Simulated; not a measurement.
# Single-point calculation, with input and output: KYbS$_{2}$ (part 1 of 4)

KYbS$_{2}$ (16 atoms in the cell), computed with DFT PBE+U, scalar-relativistic, plane waves, PAW, Ueff = 6 eV on Yb f, spin-polarised.

The structure was built on a prototype by a generator; it need not be a known phase. It belongs to a series of runs on one base structure; here: the perfect crystal in a cell of 16 atoms. Figures and captions count atoms from 1; the log counts them from 0 in places.

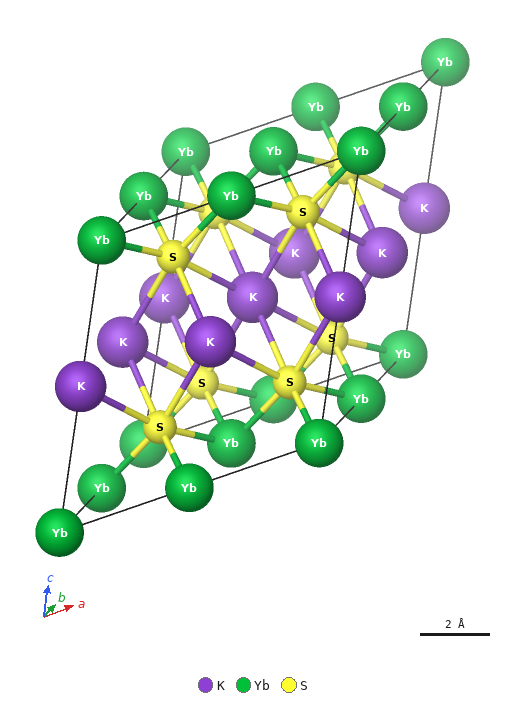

The input geometry (ball-and-stick view of the cell of the calculation, seen slightly off an axis).

### Input
```yaml
crystal:
  lattice:
    - [-8.0425461406, 0.0, 0.0]
    - [-4.0212730703, -6.9650492688, -1.6e-09]
    - [-4.0212730703, -2.3216830913, 7.2882505537]
  atoms:
    - { symbol: K, position: [0.0, 0.0, 0.5] }
    - { symbol: K, position: [0.5, 0.0, 0.5] }
    - { symbol: K, position: [0.0, 0.5, 0.5] }
    - { symbol: K, position: [0.5, 0.5, 0.5] }
    - { symbol: Yb, position: [0.5, 0.5, 0.0], spin: 0.96 }
    - { symbol: Yb, position: [0.0, 0.5, 0.0], spin: 0.96 }
    - { symbol: Yb, position: [0.5, 0.0, 0.0], spin: 0.96 }
    - { symbol: Yb, position: [1.0, 1.0, 0.0], spin: 0.96 }
    - { symbol: S, position: [0.2325324471, 0.2325324471, 0.8024026588] }
    - { symbol: S, position: [0.7325324471, 0.2325324471, 0.8024026588] }
    - { symbol: S, position: [0.2325324471, 0.7325324471, 0.8024026588] }
    - { symbol: S, position: [0.7325324471, 0.7325324471, 0.8024026588] }
    - { symbol: S, position: [0.7674675529, 0.7674675529, 0.1975973412] }
    - { symbol: S, position: [0.2674675529, 0.7674675529, 0.1975973412] }
    - { symbol: S, position: [0.7674675529, 0.2674675529, 0.1975973412] }
    - { symbol: S, position: [0.2674675529, 0.2674675529, 0.1975973412] }
basis:
  ecutwfc: 420
  xc_grid: 2
kpoints:
  mp_grid: { grid: [3, 3, 3], shift: [0.0, 0.0, 0.0] }
hamiltonian:
  xc: pbe
  hubbard: { sites: [{ species: Yb, l: f, u_eff: 6.0 }] }
scf:
  occupations: { method: gaussian, width: 0.05 }
  lower_state_search: "off"
output:
  forces: true
  stress: true
  eigenvalues: true
  populations: true
  hubbard: { sites: [{ species: Yb, l: f }] }
  write_density: true
  write_potential: true
  elf: true
  volumetric_format: npy
magnetization:
  spin_polarized: true
checkpoint:
  read: start.run
  write: ck
  compress: false
  write_wavefunctions: false
  write_every: 100000
```

Launch command:
```bash
dft run input.yaml --threads 8 --pin off --max-ram 14336MiB --backend cpu --events-out ev --progress --plain --runs-dir out
```

### The program's output
```
checkpoint.read: the saved state is not known to keep all of this run's symmetry; the run is made under 2 of its 48 symmetry operations, on 14 k-points of its mesh in the place of 6
K: projections on atomic orbitals take those of the free atom [Ne] 3s2 3p6 4s1, of charge +0.00 (hamiltonian.pseudopotentials.projection_atoms); the dataset's partial waves leave at most 2.3e-7 of an orbital's norm unspanned inside its sphere
Yb: projections on atomic orbitals take those of the free atom [Kr 4d10] 4f14 5s2 5p6 5d0 6s2, of charge +0.00 (hamiltonian.pseudopotentials.projection_atoms); the dataset's partial waves leave at most 1.5e-4 of an orbital's norm unspanned inside its sphere
S: projections on atomic orbitals take those of the free atom [Ne] 3s2 3p4, of charge +0.00 (hamiltonian.pseudopotentials.projection_atoms); the dataset's partial waves leave at most 1.6e-7 of an orbital's norm unspanned inside its sphere
Engine: dft, x86_64-unknown-linux-gnu
Pseudopotentials: kind: paw
Pseudopotential: K, paw, valence charge 9, recommended cutoff 420 eV (normal), K.paw
Pseudopotential: Yb, paw, valence charge 24, recommended cutoff 420 eV (normal), Yb.paw
Pseudopotential: S, paw, valence charge 6, recommended cutoff 420 eV (normal), S.paw
Functional definition: PBE
  parameter kappa = 0.804
  parameter beta = 0.06672455060314922
  exchange = pbe_x(kappa = kappa, mu = beta*pi^2/3)
  correlation = pbe_c(beta = beta)
Crystal: 16 atoms, lattice volume = 408.264 Å³
Basis set: ecut = 420 eV, 8005 PW (Γ), exchange–correlation on 108×108×120 points (8 copies of the dense FFT grid, shifted against one another)
Bands: 111, of which v1, the nominal top of the filled ones, is band 90 counted from 1 (89 counted from 0)
Symmetry: 2 space group operations
k-points: 14 of 27
Non-local potential: K, projectors of the file, l = 0: 3, l = 1: 2, l = 2: 2
Non-local potential: Yb, projectors of the file, l = 0: 3, l = 1: 2, l = 2: 2, l = 3: 3
Non-local potential: S, projectors of the file, l = 0: 2, l = 1: 2, l = 2: 2
PAW form: soft (Blöchl's): semilocal exchange-correlation on the pseudo side does not see the compensation charge
PAW one-centre angular grid: K, 110 points (default); XC on 64 Gauss nodes
PAW one-centre angular grid: Yb, 590 points (default); XC on 64 Gauss nodes
PAW one-centre angular grid: S, 110 points (default); XC on 64 Gauss nodes
Initial density: read from a saved state, or passed on in memory by an earlier SCF of this step, an earlier step, the calling program or the single point that the run made first
Stability of the state it starts from, as read at its close in the collinear treatment: could not be told (lowest Ritz value 0.011 of the free energy's curvature over one without interaction, by its minimisation under the symmetry group of the SCF that read it); nothing settles its magnetic order
Starting moments: Σ|m| = 3.84 μB on 4 of 16 sites; this step starts from the density that it was given
Initial wavefunctions: pseudopotential atomic-orbital guess
Functional: x = pbe(κ = 0.804, μ = 0.2195149727645171), c = pbe(β = 0.06672455060314922)
iter 1 solved again at ethr=6.84e-4 eV; its pass at ethr=3.10e-3 eV (dr2=1.23e0 eV) is discarded
```

Timing: a run of the PBE+U single point behind this (16 atoms in its input) needed 2.4 min of wall time on 8 threads of Intel Xeon Platinum 8488C (Sapphire Rapids), with a peak memory of 4.6 GiB. The host was shared, so the time is rough. The program was a development build.
